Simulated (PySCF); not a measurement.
**CH6N2Si2 (SMILES N#CN([SiH3])[SiH3]): density, localisation and related maps**

The calculation's input:

```
{"job": {"kind": "nmr", "xc": "PBE0", "basis": "pcSseg-2"}, "charge": 0, "multiplicity": 1}
Si     1.631311    -0.338616    -0.174466
N     -0.003682     0.337205     0.052940
Si    -1.539436    -0.561573    -0.082052
C     -0.082864     1.619435     0.426411
N     -0.152063     2.735190     0.749830
H      2.345371     0.440291    -1.223062
H      1.423484    -1.749848    -0.597715
H      2.385560    -0.277396     1.108266
H     -2.503864     0.270372    -0.851014
H     -2.087430    -0.860782     1.271117
H     -1.212205    -1.823277    -0.799386
```

Launched as:

```sh
OMP_NUM_THREADS=1 python cluster_run.py task.json out
```

Geometry: PBE0-D3(BJ)/def2-SVP.

Computed with PySCF, PBE0/pcSseg-2, SCF density, gas phase, non-relativistic.

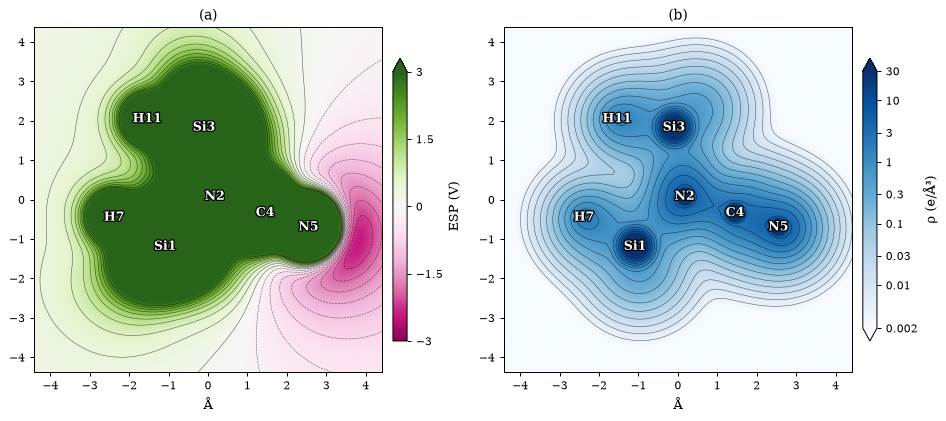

Figure 1. (a) electrostatic potential; (b) total electron density on the plane of atoms N2, Si1 and H7.

What does the map show?

Answer. The section cuts through Si, N, C and H sites. C–N (1.16 Å): ρ is about 3.5 e/Å³ halfway. Si–N (1.78 Å): ρ at the midpoint is about 0.99 e/Å³. Si–H (1.49 Å): ρ is about 0.83 e/Å³ halfway. C–N (1.34 Å): ρ is about 2.4 e/Å³ halfway. In this plane, outside the dense part of the molecule, the potential is most negative (−2.4 V) near N5.

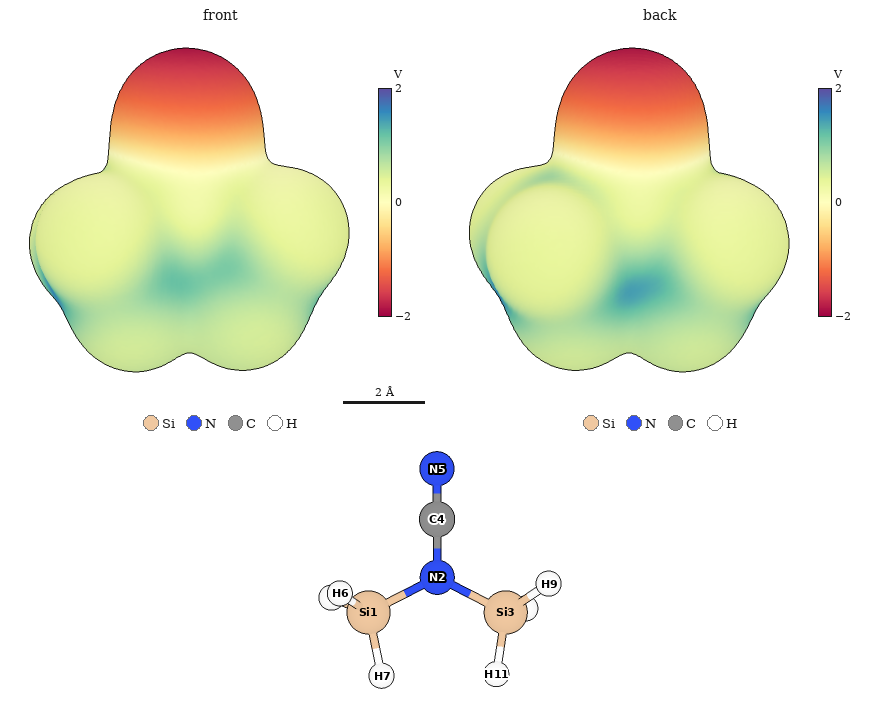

Figure 2. The electrostatic potential painted on the density surface at 0.001 e/bohr³, seen from the front and from behind; red is negative and blue positive. The bare structure is drawn below in the same view.

Where is the surface potential most negative and most positive?

Answer. The most negative region (about −1.8 V) lies over N5, the most positive (about +1.5 V) over Si1 and Si3. N5 is a likely acceptor of a hydrogen bond.

How polar is the molecule by this calculation?

Answer. Its dipole moment is 4.64 D.

The PBE0/pcSseg-2 NMR shielding run behind this (11 atoms in its input) took 59 s on one thread of Intel Xeon Platinum 8259CL, with a peak memory of 1 GiB. The host was shared with other jobs, which can slow a run.
